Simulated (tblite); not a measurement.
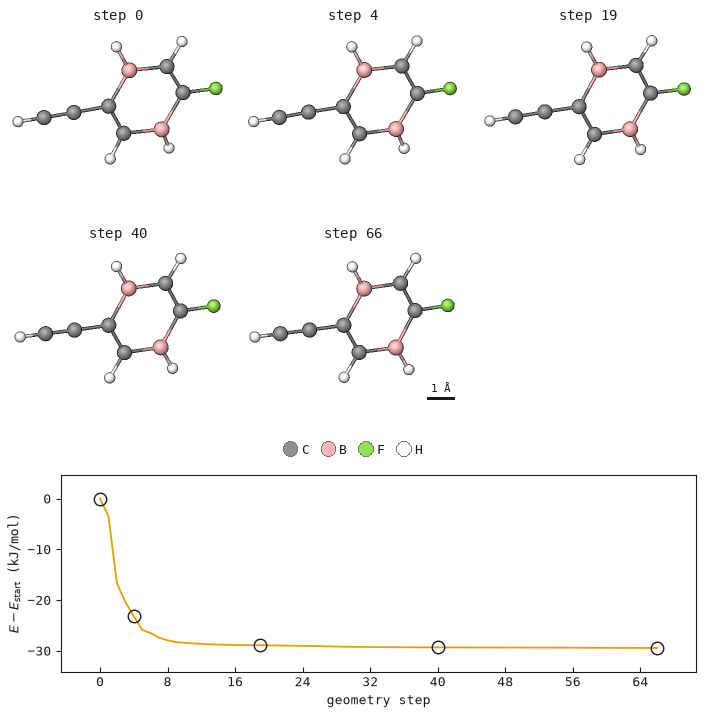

Frames of a relaxation of C$_{6}$H$_{5}$B$_{2}$F, marked on the history of the run. The picture is a ball-and-stick view, seen at a tilt.

Level of theory: GFN2-xTB geometry optimisation, gas phase in tblite. 

Q: Describe the path.

A: The energy falls by 29.4 kJ/mol in 66 geometry steps. The atom that moves furthest after the best rigid fit is an H atom (0.27 Å). Largest moves by element: H 0.27 Å, F 0.12 Å, B 0.11 Å, C 0.11 Å. Near-neighbour distances that change, for instance: B–C 1.542 → 1.575 Å, B–H 1.199 → 1.169 Å, B–C 1.563 → 1.537 Å, C–C 1.229 → 1.204 Å. Bond angles that change, for instance: B–C–C 116.2° → 123.9°, C–B–H 116.1° → 120.9°, C–C–B 124.0° → 119.5°. From step 0 to 4: a B atom moves most (0.07 Å), energy −23.2 kJ/mol. From step 4 to 19: B and F atoms move most (0.07 Å), energy −5.69 kJ/mol. From step 19 to 40: H atoms move most (0.10 Å), energy −0.42 kJ/mol. From step 40 to 66: an H atom moves most (0.10 Å), energy −0.11 kJ/mol.

```tsv
step	E − E(0), kJ/mol
0	0.00
1	-3.48
2	-16.69
3	-20.36
4	-23.21
5	-25.87
6	-26.51
7	-27.42
8	-27.93
9	-28.27
10	-28.42
13	-28.70
16	-28.84
19	-28.90
22	-28.97
25	-29.04
28	-29.16
31	-29.23
34	-29.28
37	-29.30
39	-29.31
42	-29.33
45	-29.34
48	-29.35
51	-29.36
54	-29.37
57	-29.38
60	-29.40
63	-29.42
66	-29.43
```

Timing: the GFN2-xTB geometry optimisation behind this (14 atoms in its input) took 0.39 s (wall time) on one thread of Arm Neoverse V1, with a peak memory of 0.17 GiB. The host was shared with other jobs, which can slow a run.
